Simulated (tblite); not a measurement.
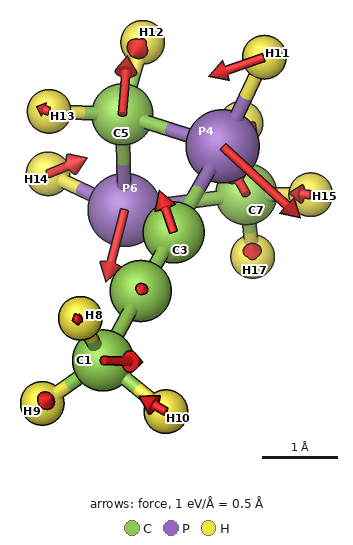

Starting geometry of C5H10P2 with the computed forces as red arrows. Style: ball-and-stick. Shown from a free direction.

Computed with GFN2-xTB geometry optimisation, gas phase (tblite 0.8.0). 

> Is this structure relaxed? If not, where do the atoms go?

It isn't relaxed: the largest force vector, on a P atom, is 2.86 eV/Å. The final displacements have little in common with the starting forces (cosine between the two patterns 0.30). An H atom moves most after the best rigid fit: 0.61 Å. Largest moves by element: H 0.61 Å, P 0.50 Å, C 0.38 Å. Near-neighbour distances that change, for instance: H–P 1.469 → 1.404 Å, C–P 1.815 → 1.758 Å, C–C 1.482 → 1.444 Å, C–H 1.130 → 1.094 Å. Among the angles between lasting bonds that change: C–P–H 112.4° → 95.0°, C–P–H 109.7° → 95.2°, C–P–C 109.0° → 97.6°. Over 132 geometry steps the energy falls by 28.3 kcal/mol.
